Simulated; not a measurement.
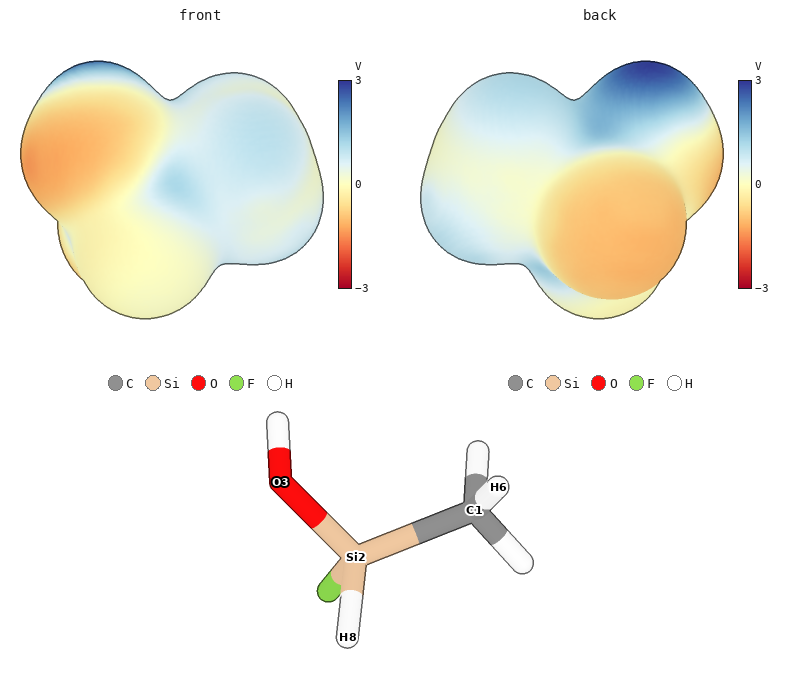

The picture shows: CH$_{5}$FOSi (SMILES C[SiH](O)F). The molecular electrostatic potential painted on the density surface at 0.002 e/bohr³, seen from the front and from behind; the colour scale runs from red (negative) to blue (positive). The bare structure is drawn below in the same view.

Geometry: PBE0-D4/def2-TZVP.

All numbers below come from RKS PBE0-D4/def2-TZVPP.

```yaml
atoms:
  - { symbol: C, position_ang: [-1.0592, 0.3827, 0.2021] }
  - { symbol: Si, position_ang: [0.5987, -0.0594, -0.4917] }
  - { symbol: O, position_ang: [1.6998, -0.4260, 0.6588] }
  - { symbol: F, position_ang: [0.3861, -1.3192, -1.4572] }
  - { symbol: H, position_ang: [-1.7593, 0.6242, -0.6015] }
  - { symbol: H, position_ang: [-0.9821, 1.2517, 0.8601] }
  - { symbol: H, position_ang: [-1.4840, -0.4450, 0.7767] }
  - { symbol: H, position_ang: [1.2140, 1.0180, -1.2926] }
  - { symbol: H, position_ang: [1.4746, -1.0731, 1.3282] }
```

Which sites attract a positive test charge, and which a negative one?

Answer. A positive charge is drawn to the negative regions and a negative charge to the positive ones. The most negative region (about −1.3 V, or −30 kcal/mol for a unit charge) lies over O3, the most positive (about +2.8 V, or +65 kcal/mol for a unit charge) over H9. O3 is a likely acceptor of a hydrogen bond.

Cost: a run of the PBE0-D4/def2-TZVPP single point behind this (9 atoms in its input) needed 2.5 s (wall time) on 2 threads (processor not recorded). The program was a development build.
